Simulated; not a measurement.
# Rings in amorphous germanium

Amorphous germanium at 5.01 g/cm³. 65 atoms were held at 3500 K as a melt, then quenched to 700 K at 5 K/ps, with Tersoff's potential (1989), and the energy was minimised. The density is an input, not a result.

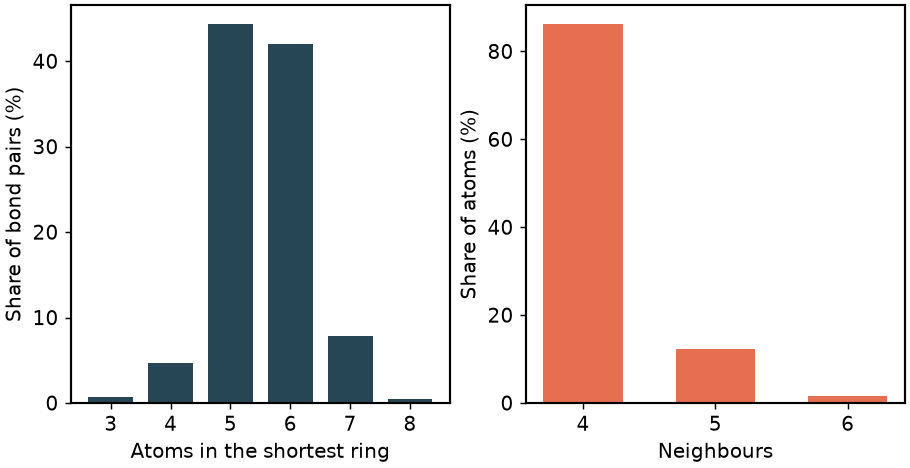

For every two bonds that meet at an atom, the left panel takes the smallest closed loop of bonds that runs through both. In crystalline silicon, germanium and diamond this is always a ring of six. Here 42 % of the pairs close in six atoms, 44 % in five and 8 % in seven. 86 % of the atoms have four neighbours, 12 % five and 2 % six. Odd rings can't occur in a diamond lattice, so they measure how far the network is from a crystal. Carefully made models of amorphous silicon and germanium hold more sixes than fives; so fast a quench doesn't get there.

Values given without a source come from calculations.

Run time: 32 s on 4 threads of Arm Neoverse V1, shared host (SCF, PBE, Ge, 65 atoms, k-mesh 1×1×1, cutoff 420 eV).
